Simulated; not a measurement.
Po⁵⁶⁺ (Z = 84, 28 electrons) in the configuration [Ar] 3d10. Computed with the in-house radial solver: non-relativistic Kohn-Sham, exchange-only B88, spin-polarised, spherical densities, point nucleus.

```
Z 84
configuration [Ar] 3d10
relativity non-relativistic
functional b88,
spin polarised
nucleus point
```

The run was one of a batch (task.json lists them), launched with:
```bash
python run_ks.py task.json out
```

Wanted: the screened charge −r V(r) of the Kohn-Sham potential.

Close to the nucleus it reaches 83.8, near the nuclear charge 84. It falls through 70, midway between the nuclear and the ionic charge, at r = 0.050 bohr, and stands at 56.16 at the end of the plot (r = 0.59 bohr); the net charge is +56. The exact potential would level off one unit above the net charge.

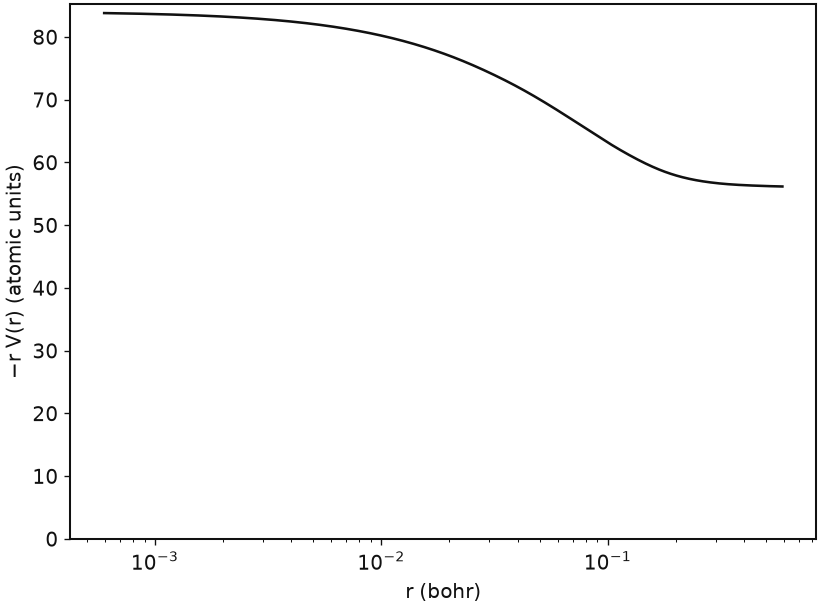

Cost: the run behind this needed 0.12 s of wall time on one thread of Arm Neoverse V2. The host was shared with other jobs, which can slow a run.
